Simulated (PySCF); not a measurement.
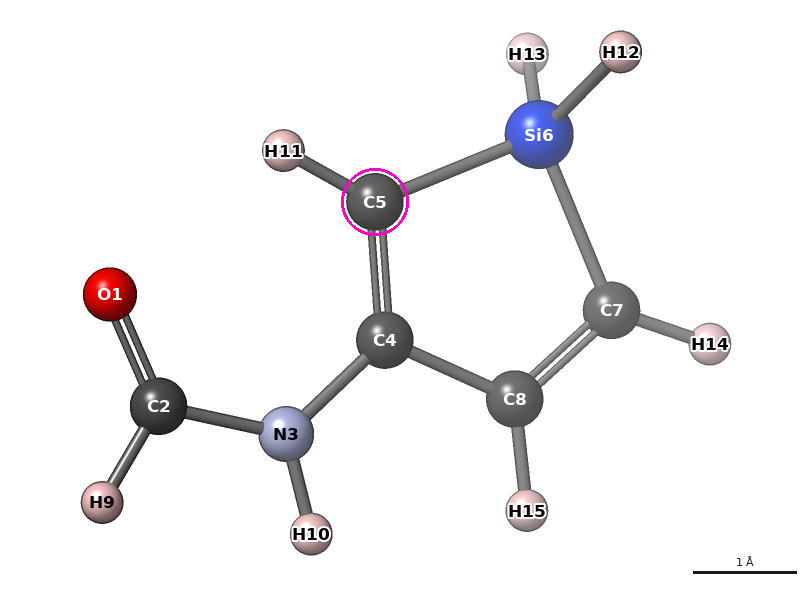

Orthographic view. Distant atoms are faded towards the background colour. The computed structure is the end point of a PBE0-D3(BJ)/def2-SVP optimisation. No frequency run is at hand to confirm it as a minimum.

**Name the neighbours of the circled atom.**

The circled atom is C5; it is bonded to C4, Si6, H11.

**What is the shortest path along bonds from the circled atom to H10?**

C5–C4–N3–H10, 3 bonds; through space the two are 3.33 Å apart.

**Of Si6 and H12, which is nearer the viewer?**

H12; the bond to Si6 points away from the viewer, so it looks shorter than its 1.50 Å.

**Which atom is farthest from the viewer?**

H13, 1.8 Å behind the mean position.

Time and hardware: the PBE0-D3(BJ)/def2-SVP geometry optimisation behind this needed 3.2 min (wall time) on one thread of Arm Neoverse N1. Shared host.
